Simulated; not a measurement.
Single-point calculation of CO

System: CO.
Method: MP2/def2-TZVPP, RHF.

The geometry was optimised with PBE0/def2-SVP.

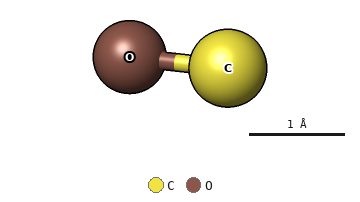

Figure 1. The input geometry (ball-and-stick view, seen at an oblique angle). Bond lengths as drawn: C–O 1.13 Å.

**Key numbers**

```tsv
quantity	value
outcome	converged
total energy	−113.138622 hartree
SCF energy	−112.785523 hartree
MP2 energy	−113.138622 hartree
correlation energy	−0.353099 hartree
basis functions	62
SCF solution under orbital rotations	stable
hardware	1 thread of Arm Neoverse V1, 24 GiB of memory available, shared host
peak memory	0.084 GiB
```

**Input file**
```yaml
crystal:
  periodic: [false, false, false]
  atoms:
    - symbol: C
      position_ang: [-0.004486, 0.013574, -0.001024]
    - symbol: O
      position_ang: [-0.367144, 1.078326, -0.087196]
basis:
  gaussian:
    orbitals: def2-TZVPP
total_charge: 0
correlation:
  method: mp2
  frozen_orbitals: {C: 1, O: 1}
```

Launched with:
```bash
dft run input.yaml --threads 1 --pin off --max-ram 3480MiB --events-out events.jsonl --progress --plain --runs-dir runs
```

**Output**
```
Functional definition: HF
  name "HF"
  exchange = exact_x
  correlation = 0
407 factors; integrals over basis functions are off by at most 7.0e-4 eV
mean field evaluation 1: about -3067.8217 eV, gradient 2.6e1 eV
mean field evaluation 2: about -3067.8242 eV, gradient 2.6e1 eV
mean field evaluation 4: about -3069.0404 eV, gradient 1.8e0 eV
mean field evaluation 8: about -3069.0504 eV, gradient 6.6e-5 eV
mean field -3069.05041949 eV, -112.7855226392 hartree, gradient 2.7e-6 eV, S^2 0.000000; 0 other end points of the search recorded, 0 dependent functions left out
2 core orbitals not correlated: weight in the atoms' cores, before any rotation towards them, 1.000 or more for the frozen orbitals, at most 0.000 for the correlated occupied ones
reference -3069.05041949 eV, -112.7855226392 hartree; 5, 5 occupied and 55, 55 virtual orbitals, 407 factors
second order -9.60831056 eV of doubles, -0.00000000 eV of singles
Total energy: -3078.65873006 eV, -113.1386215397 hartree
```

Time and hardware: the run behind this (2 atoms in its input) took 0.24 s of wall time on one thread of Arm Neoverse V1. The machine was shared, so the time is rough. The program was a development build.
